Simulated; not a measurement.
## Molecular dynamics of C2H9Si (part 1 of 4)

C2H9Si, multiplicity 2, computed with UKS PBE0/6-31G*.

It belongs to a series of runs on one base structure; here: dynamics from the highest image of the converged band. Figures and captions count atoms from 1; the log counts them from 0 in places.

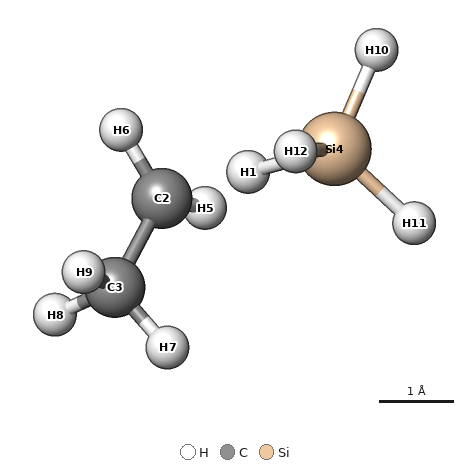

**Figure 1.** The starting structure (ball-and-stick view, seen at a tilt; atoms are numbered from 1 in the order of the input).

Summary

| quantity | value |
| --- | --- |
| outcome | finished |
| mean temperature over the second half | 335 K |
| trajectory | 200 steps, 100 fs |
| ensemble | nve |
| temperature in the input | 300.0 K |
| time step | 0.5 fs |
| potential energy (last step) | −10089.1893 eV |
| mean-field energy (last step) | −10089.1893 eV |
| ⟨S²⟩ (last step) | 0.755 |
| largest force (length of the vector) (last step) | 1.382 eV/Å |
| hardware | 2 threads of Arm Neoverse N1, 24 GiB of memory available, shared host |
| wall time | 11 min (CPU time 21 min) |
| peak memory | 0.17 GiB |

So short a trajectory is not equilibrated.

The input
```yaml
crystal:
  periodic: [false, false, false]
  atoms:
    - { symbol: H, position_ang: [-0.416888, -0.404567, -0.347063] }
    - { symbol: C, position_ang: [-0.029521, -0.374719, 1.207591] }
    - { symbol: C, position_ang: [0.929571, 0.765762, 1.327258] }
    - { symbol: Si, position_ang: [-0.765823, -0.393005, -1.929096] }
    - { symbol: H, position_ang: [0.369126, -1.383618, 1.309004] }
    - { symbol: H, position_ang: [-1.024367, -0.24764, 1.633211] }
    - { symbol: H, position_ang: [1.807506, 0.622458, 0.686568] }
    - { symbol: H, position_ang: [1.30049, 0.876963, 2.357658] }
    - { symbol: H, position_ang: [0.461294, 1.716902, 1.050267] }
    - { symbol: H, position_ang: [-1.935061, -1.279809, -2.198346] }
    - { symbol: H, position_ang: [0.401613, -0.887966, -2.716213] }
    - { symbol: H, position_ang: [-1.097839, 0.98924, -2.380937] }
magnetization:
  spin_polarized: true
  initial_magnetization: 1
basis:
  gaussian: { orbitals: "6-31G*" }
hamiltonian:
  xc: pbe0
md:
  timestep: 0.5
  n_steps: 200
  ensemble: nve
  temperature: 300.0
  initial_velocities: maxwell_boltzmann
  seed: 9414
```

Run as:
```bash
dft run input.yaml --threads 2 --pin off --max-ram 3072MiB --backend cpu --events-out ev --progress --plain --runs-dir out
```

The program's output
```
Engine: dft, aarch64-unknown-linux-gnu
Functional definition: PBE0
  parameter a = 0.25
  parameter kappa = 0.804
  parameter beta = 0.06672455060314922
  exchange = (1 - a)*pbe_x(kappa = kappa, mu = beta*pi^2/3) + a*exact_x
  correlation = pbe_c(beta = beta)
807 factors; integrals over basis functions are off by at most 6.6e-4 eV
mean field evaluation 1: about -10085.4795 eV, gradient 2.7e1 eV
mean field evaluation 2: about -10084.3568 eV, gradient 3.0e1 eV
mean field evaluation 4: about -10089.1141 eV, gradient 1.1e0 eV
mean field evaluation 8: about -10089.1366 eV, gradient 2.5e-2 eV
mean field evaluation 16: about -10089.1367 eV, gradient 3.1e-5 eV
mean field -10089.13665466 eV, -370.7689333962 hartree, gradient 3.1e-5 eV, S^2 0.757943; 0 other end points of the search recorded, 0 dependent functions left out
the calculation of the forces begins
reference -10089.13667927 eV, -370.7689343008 hartree; 18, 17 occupied and 49, 50 virtual orbitals, 807 factors
md step     0: t =     0.00 fs  T =   300.0 K  F+E_penalty+E_count = -10089.13665466 eV  E_kin = 0.387780 eV  conserved = -10088.74887466 eV  (27 SCF iters)
these checks for a lower state are left out or cut short: starts, cluster_reference, orbital_swaps, neighbouring_geometries, increment
807 factors; integrals over basis functions are off by at most 6.6e-4 eV
mean field -10089.12518859 eV, -370.7685120260 hartree, gradient 4.5e-5 eV, S^2 0.757898; 0 other end points of the search recorded, 0 dependent functions left out
the calculation of the forces begins
reference -10089.12521319 eV, -370.7685129299 hartree; 18, 17 occupied and 49, 50 virtual orbitals, 807 factors
md step     1: t =     0.50 fs  T =   291.3 K  F+E_penalty+E_count = -10089.12518859 eV  E_kin = 0.376494 eV  conserved = -10088.74869438 eV  (27 SCF iters)
[... from here on the SCF iterations and repeated set-up lines of each step are left out, up to the last step ...]
md step     2: t =     1.00 fs  T =   266.9 K  F+E_penalty+E_count = -10089.09321146 eV  E_kin = 0.345018 eV  conserved = -10088.74819316 eV  (27 SCF iters)
md step     3: t =     1.50 fs  T =   232.9 K  F+E_penalty+E_count = -10089.04854368 eV  E_kin = 0.301020 eV  conserved = -10088.74752321 eV  (25 SCF iters)
md step     4: t =     2.00 fs  T =   197.0 K  F+E_penalty+E_count = -10089.00159329 eV  E_kin = 0.254683 eV  conserved = -10088.74691018 eV  (26 SCF iters)
md step     5: t =     2.50 fs  T =   166.6 K  F+E_penalty+E_count = -10088.96188221 eV  E_kin = 0.215323 eV  conserved = -10088.74655901 eV  (24 SCF iters)
md step     6: t =     3.00 fs  T =   145.7 K  F+E_penalty+E_count = -10088.93491324 eV  E_kin = 0.188359 eV  conserved = -10088.74655448 eV  (26 SCF iters)
md step     7: t =     3.50 fs  T =   134.6 K  F+E_penalty+E_count = -10088.92085048 eV  E_kin = 0.174023 eV  conserved = -10088.74682749 eV  (26 SCF iters)
md step     8: t =     4.00 fs  T =   130.2 K  F+E_penalty+E_count = -10088.91552313 eV  E_kin = 0.168313 eV  conserved = -10088.74720984 eV  (26 SCF iters)
md step     9: t =     4.50 fs  T =   128.0 K  F+E_penalty+E_count = -10088.91296201 eV  E_kin = 0.165431 eV  conserved = -10088.74753071 eV  (26 SCF iters)
md step    10: t =     5.00 fs  T =   124.1 K  F+E_penalty+E_count = -10088.90804559 eV  E_kin = 0.160360 eV  conserved = -10088.74768588 eV  (26 SCF iters)
md step    11: t =     5.50 fs  T =   116.5 K  F+E_penalty+E_count = -10088.89818862 eV  E_kin = 0.150537 eV  conserved = -10088.74765186 eV  (27 SCF iters)
md step    12: t =     6.00 fs  T =   105.5 K  F+E_penalty+E_count = -10088.88380089 eV  E_kin = 0.136339 eV  conserved = -10088.74746211 eV  (26 SCF iters)
md step    13: t =     6.50 fs  T =    93.3 K  F+E_penalty+E_count = -10088.86781487 eV  E_kin = 0.120636 eV  conserved = -10088.74717896 eV  (27 SCF iters)
md step    14: t =     7.00 fs  T =    83.4 K  F+E_penalty+E_count = -10088.85469438 eV  E_kin = 0.107816 eV  conserved = -10088.74687880 eV  (26 SCF iters)
md step    15: t =     7.50 fs  T =    79.3 K  F+E_penalty+E_count = -10088.84918565 eV  E_kin = 0.102539 eV  conserved = -10088.74664615 eV  (26 SCF iters)
md step    16: t =     8.00 fs  T =    83.9 K  F+E_penalty+E_count = -10088.85494739 eV  E_kin = 0.108385 eV  conserved = -10088.74656281 eV  (26 SCF iters)
md step    17: t =     8.50 fs  T =    97.9 K  F+E_penalty+E_count = -10088.87325961 eV  E_kin = 0.126575 eV  conserved = -10088.74668423 eV  (26 SCF iters)
md step    18: t =     9.00 fs  T =   120.1 K  F+E_penalty+E_count = -10088.90219258 eV  E_kin = 0.155186 eV  conserved = -10088.74700701 eV  (26 SCF iters)
md step    19: t =     9.50 fs  T =   146.4 K  F+E_penalty+E_count = -10088.93670371 eV  E_kin = 0.189251 eV  conserved = -10088.74745274 eV  (26 SCF iters)
md step    20: t =    10.00 fs  T =   171.8 K  F+E_penalty+E_count = -10088.96989441 eV  E_kin = 0.222012 eV  conserved = -10088.74788226 eV  (28 SCF iters)
md step    21: t =    10.50 fs  T =   191.1 K  F+E_penalty+E_count = -10088.99517709 eV  E_kin = 0.247034 eV  conserved = -10088.74814303 eV  (25 SCF iters)
md step    22: t =    11.00 fs  T =   201.5 K  F+E_penalty+E_count = -10089.00861407 eV  E_kin = 0.260482 eV  conserved = -10088.74813252 eV  (27 SCF iters)
md step    23: t =    11.50 fs  T =   203.2 K  F+E_penalty+E_count = -10089.01046355 eV  E_kin = 0.262613 eV  conserved = -10088.74785043 eV  (25 SCF iters)
md step    24: t =    12.00 fs  T =   199.4 K  F+E_penalty+E_count = -10089.00513593 eV  E_kin = 0.257720 eV  conserved = -10088.74741577 eV  (26 SCF iters)
md step    25: t =    12.50 fs  T =   195.2 K  F+E_penalty+E_count = -10088.99933857 eV  E_kin = 0.252313 eV  conserved = -10088.74702561 eV  (24 SCF iters)
md step    26: t =    13.00 fs  T =   195.1 K  F+E_penalty+E_count = -10088.99907192 eV  E_kin = 0.252212 eV  conserved = -10088.74685980 eV  (24 SCF iters)
md step    27: t =    13.50 fs  T =   201.1 K  F+E_penalty+E_count = -10089.00690491 eV  E_kin = 0.259920 eV  conserved = -10088.74698532 eV  (24 SCF iters)
md step    28: t =    14.00 fs  T =   211.7 K  F+E_penalty+E_count = -10089.02094912 eV  E_kin = 0.273624 eV  conserved = -10088.74732531 eV  (24 SCF iters)
md step    29: t =    14.50 fs  T =   223.0 K  F+E_penalty+E_count = -10089.03598890 eV  E_kin = 0.288274 eV  conserved = -10088.74771502 eV  (24 SCF iters)
md step    30: t =    15.00 fs  T =   230.5 K  F+E_penalty+E_count = -10089.04596515 eV  E_kin = 0.297969 eV  conserved = -10088.74799576 eV  (24 SCF iters)
md step    31: t =    15.50 fs  T =   230.8 K  F+E_penalty+E_count = -10089.04642939 eV  E_kin = 0.298349 eV  conserved = -10088.74807995 eV  (24 SCF iters)
md step    32: t =    16.00 fs  T =   222.8 K  F+E_penalty+E_count = -10089.03596389 eV  E_kin = 0.288003 eV  conserved = -10088.74796122 eV  (24 SCF iters)
md step    33: t =    16.50 fs  T =   207.9 K  F+E_penalty+E_count = -10089.01636466 eV  E_kin = 0.268678 eV  conserved = -10088.74768656 eV  (24 SCF iters)
md step    34: t =    17.00 fs  T =   189.3 K  F+E_penalty+E_count = -10088.99195574 eV  E_kin = 0.244631 eV  conserved = -10088.74732459 eV  (24 SCF iters)
md step    35: t =    17.50 fs  T =   171.4 K  F+E_penalty+E_count = -10088.96849853 eV  E_kin = 0.221548 eV  conserved = -10088.74695081 eV  (24 SCF iters)
md step    36: t =    18.00 fs  T =   158.8 K  F+E_penalty+E_count = -10088.95194711 eV  E_kin = 0.205300 eV  conserved = -10088.74664744 eV  (24 SCF iters)
md step    37: t =    18.50 fs  T =   155.2 K  F+E_penalty+E_count = -10088.94709288 eV  E_kin = 0.200590 eV  conserved = -10088.74650272 eV  (24 SCF iters)
md step    38: t =    19.00 fs  T =   162.1 K  F+E_penalty+E_count = -10088.95616220 eV  E_kin = 0.209572 eV  conserved = -10088.74659037 eV  (26 SCF iters)
md step    39: t =    19.50 fs  T =   178.5 K  F+E_penalty+E_count = -10088.97770797 eV  E_kin = 0.230779 eV  conserved = -10088.74692867 eV  (25 SCF iters)
md step    40: t =    20.00 fs  T =   200.3 K  F+E_penalty+E_count = -10089.00640346 eV  E_kin = 0.258959 eV  conserved = -10088.74744458 eV  (24 SCF iters)
md step    41: t =    20.50 fs  T =   221.5 K  F+E_penalty+E_count = -10089.03423781 eV  E_kin = 0.286259 eV  conserved = -10088.74797846 eV  (24 SCF iters)
md step    42: t =    21.00 fs  T =   235.7 K  F+E_penalty+E_count = -10089.05301159 eV  E_kin = 0.304674 eV  conserved = -10088.74833746 eV  (24 SCF iters)
md step    43: t =    21.50 fs  T =   239.0 K  F+E_penalty+E_count = -10089.05729227 eV  E_kin = 0.308915 eV  conserved = -10088.74837776 eV  (27 SCF iters)
md step    44: t =    22.00 fs  T =   230.9 K  F+E_penalty+E_count = -10089.04658360 eV  E_kin = 0.298508 eV  conserved = -10088.74807566 eV  (25 SCF iters)
md step    45: t =    22.50 fs  T =   215.1 K  F+E_penalty+E_count = -10089.02564495 eV  E_kin = 0.278094 eV  conserved = -10088.74755049 eV  (25 SCF iters)
md step    46: t =    23.00 fs  T =   197.7 K  F+E_penalty+E_count = -10089.00262313 eV  E_kin = 0.255601 eV  conserved = -10088.74702240 eV  (25 SCF iters)
md step    47: t =    23.50 fs  T =   184.9 K  F+E_penalty+E_count = -10088.98568599 eV  E_kin = 0.238979 eV  conserved = -10088.74670726 eV  (24 SCF iters)
md step    48: t =    24.00 fs  T =   180.3 K  F+E_penalty+E_count = -10088.97974016 eV  E_kin = 0.233034 eV  conserved = -10088.74670616 eV  (24 SCF iters)
md step    49: t =    24.50 fs  T =   184.1 K  F+E_penalty+E_count = -10088.98487542 eV  E_kin = 0.237912 eV  conserved = -10088.74696319 eV  (24 SCF iters)
md step    50: t =    25.00 fs  T =   193.3 K  F+E_penalty+E_count = -10088.99716652 eV  E_kin = 0.249848 eV  conserved = -10088.74731870 eV  (26 SCF iters)
md step    51: t =    25.50 fs  T =   203.8 K  F+E_penalty+E_count = -10089.01105878 eV  E_kin = 0.263446 eV  conserved = -10088.74761256 eV  (26 SCF iters)
md step    52: t =    26.00 fs  T =   212.0 K  F+E_penalty+E_count = -10089.02183803 eV  E_kin = 0.274081 eV  conserved = -10088.74775670 eV  (25 SCF iters)
md step    53: t =    26.50 fs  T =   216.1 K  F+E_penalty+E_count = -10089.02706225 eV  E_kin = 0.279315 eV  conserved = -10088.74774732 eV  (26 SCF iters)
md step    54: t =    27.00 fs  T =   215.9 K  F+E_penalty+E_count = -10089.02672347 eV  E_kin = 0.279092 eV  conserved = -10088.74763130 eV  (25 SCF iters)
md step    55: t =    27.50 fs  T =   212.8 K  F+E_penalty+E_count = -10089.02259157 eV  E_kin = 0.275126 eV  conserved = -10088.74746517 eV  (26 SCF iters)
md step    56: t =    28.00 fs  T =   208.9 K  F+E_penalty+E_count = -10089.01734569 eV  E_kin = 0.270054 eV  conserved = -10088.74729134 eV  (25 SCF iters)
md step    57: t =    28.50 fs  T =   206.4 K  F+E_penalty+E_count = -10089.01386933 eV  E_kin = 0.266733 eV  conserved = -10088.74713680 eV  (25 SCF iters)
md step    58: t =    29.00 fs  T =   207.1 K  F+E_penalty+E_count = -10089.01475365 eV  E_kin = 0.267727 eV  conserved = -10088.74702677 eV  (25 SCF iters)
md step    59: t =    29.50 fs  T =   212.6 K  F+E_penalty+E_count = -10089.02183583 eV  E_kin = 0.274839 eV  conserved = -10088.74699653 eV  (24 SCF iters)
md step    60: t =    30.00 fs  T =   223.2 K  F+E_penalty+E_count = -10089.03562697 eV  E_kin = 0.288542 eV  conserved = -10088.74708509 eV  (24 SCF iters)
md step    61: t =    30.50 fs  T =   237.8 K  F+E_penalty+E_count = -10089.05474893 eV  E_kin = 0.307444 eV  conserved = -10088.74730477 eV  (24 SCF iters)
md step    62: t =    31.00 fs  T =   253.9 K  F+E_penalty+E_count = -10089.07581703 eV  E_kin = 0.328208 eV  conserved = -10088.74760862 eV  (24 SCF iters)
md step    63: t =    31.50 fs  T =   267.9 K  F+E_penalty+E_count = -10089.09423364 eV  E_kin = 0.346349 eV  conserved = -10088.74788478 eV  (24 SCF iters)
md step    64: t =    32.00 fs  T =   276.9 K  F+E_penalty+E_count = -10089.10592726 eV  E_kin = 0.357928 eV  conserved = -10088.74799899 eV  (24 SCF iters)
md step    65: t =    32.50 fs  T =   279.7 K  F+E_penalty+E_count = -10089.10936244 eV  E_kin = 0.361490 eV  conserved = -10088.74787212 eV  (27 SCF iters)
md step    66: t =    33.00 fs  T =   277.8 K  F+E_penalty+E_count = -10089.10666771 eV  E_kin = 0.359123 eV  conserved = -10088.74754500 eV  (24 SCF iters)
md step    67: t =    33.50 fs  T =   275.2 K  F+E_penalty+E_count = -10089.10294383 eV  E_kin = 0.355764 eV  conserved = -10088.74717986 eV  (24 SCF iters)
md step    68: t =    34.00 fs  T =   276.0 K  F+E_penalty+E_count = -10089.10377408 eV  E_kin = 0.356794 eV  conserved = -10088.74697968 eV  (24 SCF iters)
md step    69: t =    34.50 fs  T =   282.5 K  F+E_penalty+E_count = -10089.11217123 eV  E_kin = 0.365107 eV  conserved = -10088.74706399 eV  (24 SCF iters)
md step    70: t =    35.00 fs  T =   293.5 K  F+E_penalty+E_count = -10089.12678281 eV  E_kin = 0.379389 eV  conserved = -10088.74739369 eV  (24 SCF iters)
md step    71: t =    35.50 fs  T =   305.3 K  F+E_penalty+E_count = -10089.14246999 eV  E_kin = 0.394669 eV  conserved = -10088.74780063 eV  (24 SCF iters)
md step    72: t =    36.00 fs  T =   313.1 K  F+E_penalty+E_count = -10089.15282643 eV  E_kin = 0.404730 eV  conserved = -10088.74809673 eV  (24 SCF iters)
md step    73: t =    36.50 fs  T =   313.2 K  F+E_penalty+E_count = -10089.15305061 eV  E_kin = 0.404878 eV  conserved = -10088.74817296 eV  (24 SCF iters)
md step    74: t =    37.00 fs  T =   304.5 K  F+E_penalty+E_count = -10089.14168775 eV  E_kin = 0.393659 eV  conserved = -10088.74802876 eV  (24 SCF iters)
md step    75: t =    37.50 fs  T =   288.6 K  F+E_penalty+E_count = -10089.12074333 eV  E_kin = 0.373005 eV  conserved = -10088.74773875 eV  (26 SCF iters)
md step    76: t =    38.00 fs  T =   268.6 K  F+E_penalty+E_count = -10089.09460773 eV  E_kin = 0.347208 eV  conserved = -10088.74739968 eV  (24 SCF iters)
md step    77: t =    38.50 fs  T =   248.7 K  F+E_penalty+E_count = -10089.06857996 eV  E_kin = 0.321490 eV  conserved = -10088.74708995 eV  (24 SCF iters)
md step    78: t =    39.00 fs  T =   232.7 K  F+E_penalty+E_count = -10089.04761473 eV  E_kin = 0.300759 eV  conserved = -10088.74685547 eV  (25 SCF iters)
md step    79: t =    39.50 fs  T =   223.4 K  F+E_penalty+E_count = -10089.03553763 eV  E_kin = 0.288820 eV  conserved = -10088.74671729 eV  (25 SCF iters)
md step    80: t =    40.00 fs  T =   222.8 K  F+E_penalty+E_count = -10089.03463703 eV  E_kin = 0.287947 eV  conserved = -10088.74669041 eV  (25 SCF iters)
md step    81: t =    40.50 fs  T =   231.0 K  F+E_penalty+E_count = -10089.04538167 eV  E_kin = 0.298587 eV  conserved = -10088.74679474 eV  (24 SCF iters)
md step    82: t =    41.00 fs  T =   246.8 K  F+E_penalty+E_count = -10089.06611882 eV  E_kin = 0.319075 eV  conserved = -10088.74704404 eV  (25 SCF iters)
md step    83: t =    41.50 fs  T =   267.3 K  F+E_penalty+E_count = -10089.09292734 eV  E_kin = 0.345513 eV  conserved = -10088.74741395 eV  (24 SCF iters)
md step    84: t =    42.00 fs  T =   288.0 K  F+E_penalty+E_count = -10089.12008785 eV  E_kin = 0.372274 eV  conserved = -10088.74781383 eV  (25 SCF iters)
md step    85: t =    42.50 fs  T =   304.4 K  F+E_penalty+E_count = -10089.14152932 eV  E_kin = 0.393427 eV  conserved = -10088.74810232 eV  (25 SCF iters)
md step    86: t =    43.00 fs  T =   313.2 K  F+E_penalty+E_count = -10089.15297517 eV  E_kin = 0.404819 eV  conserved = -10088.74815618 eV  (25 SCF iters)
md step    87: t =    43.50 fs  T =   313.9 K  F+E_penalty+E_count = -10089.15375508 eV  E_kin = 0.405802 eV  conserved = -10088.74795348 eV  (25 SCF iters)
md step    88: t =    44.00 fs  T =   309.0 K  F+E_penalty+E_count = -10089.14706912 eV  E_kin = 0.399462 eV  conserved = -10088.74760712 eV  (27 SCF iters)
md step    89: t =    44.50 fs  T =   302.4 K  F+E_penalty+E_count = -10089.13825372 eV  E_kin = 0.390946 eV  conserved = -10088.74730733 eV  (25 SCF iters)
md step    90: t =    45.00 fs  T =   297.6 K  F+E_penalty+E_count = -10089.13192725 eV  E_kin = 0.384726 eV  conserved = -10088.74720171 eV  (24 SCF iters)
md step    91: t =    45.50 fs  T =   295.9 K  F+E_penalty+E_count = -10089.12978035 eV  E_kin = 0.382479 eV  conserved = -10088.74730092 eV  (25 SCF iters)
md step    92: t =    46.00 fs  T =   296.2 K  F+E_penalty+E_count = -10089.13037550 eV  E_kin = 0.382887 eV  conserved = -10088.74748887 eV  (25 SCF iters)
md step    93: t =    46.50 fs  T =   296.5 K  F+E_penalty+E_count = -10089.13084095 eV  E_kin = 0.383223 eV  conserved = -10088.74761831 eV  (25 SCF iters)
md step    94: t =    47.00 fs  T =   295.1 K  F+E_penalty+E_count = -10089.12907928 eV  E_kin = 0.381472 eV  conserved = -10088.74760691 eV  (25 SCF iters)
md step    95: t =    47.50 fs  T =   292.1 K  F+E_penalty+E_count = -10089.12505990 eV  E_kin = 0.377591 eV  conserved = -10088.74746897 eV  (24 SCF iters)
md step    96: t =    48.00 fs  T =   288.9 K  F+E_penalty+E_count = -10089.12068734 eV  E_kin = 0.373406 eV  conserved = -10088.74728117 eV  (25 SCF iters)
md step    97: t =    48.50 fs  T =   287.5 K  F+E_penalty+E_count = -10089.11868944 eV  E_kin = 0.371560 eV  conserved = -10088.74712932 eV  (25 SCF iters)
md step    98: t =    49.00 fs  T =   289.5 K  F+E_penalty+E_count = -10089.12131230 eV  E_kin = 0.374242 eV  conserved = -10088.74707031 eV  (24 SCF iters)
md step    99: t =    49.50 fs  T =   295.8 K  F+E_penalty+E_count = -10089.12942249 eV  E_kin = 0.382304 eV  conserved = -10088.74711810 eV  (24 SCF iters)
md step   100: t =    50.00 fs  T =   305.6 K  F+E_penalty+E_count = -10089.14225034 eV  E_kin = 0.395000 eV  conserved = -10088.74725013 eV  (24 SCF iters)
md step   101: t =    50.50 fs  T =   317.4 K  F+E_penalty+E_count = -10089.15770549 eV  E_kin = 0.410282 eV  conserved = -10088.74742362 eV  (24 SCF iters)
md step   102: t =    51.00 fs  T =   329.1 K  F+E_penalty+E_count = -10089.17303484 eV  E_kin = 0.425443 eV  conserved = -10088.74759153 eV  (24 SCF iters)
```
